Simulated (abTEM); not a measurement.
# Te along [100]: contrast against defocus

Te in the trigonal space group P3₁21, a = 4.499 Å and c = 5.940 Å. Simulated picture (abTEM, multislice) for a parallel beam of 100 keV electrons through 14 Å of crystal, with a spherical aberration of −8.0 µm and a 35 mrad aperture. Underfocus counts as positive. On the right, the intensity at the marked columns in five pictures at separate settings of the focus.

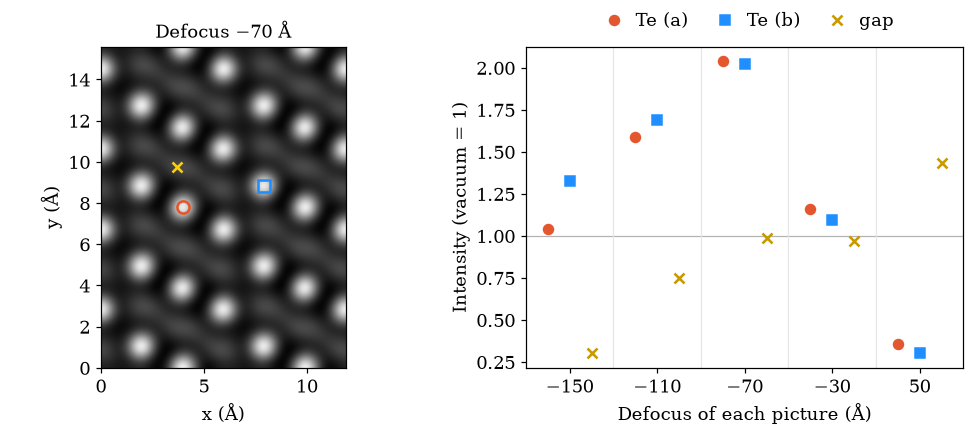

The Te (b) column is dark at a defocus of 50 Å (0.30 of the vacuum level) and bright at −70 Å (2.02). Whether atoms look dark or bright is a matter of focus, which is why such pictures are read beside a simulation. In the picture shown, the darkest of these places is the gap between the columns (0.99) and the brightest the Te (a) column (2.04).

The run (abTEM, HRTEM image, Te) took 9.1 s on 1 thread of Arm Neoverse N1, shared host.
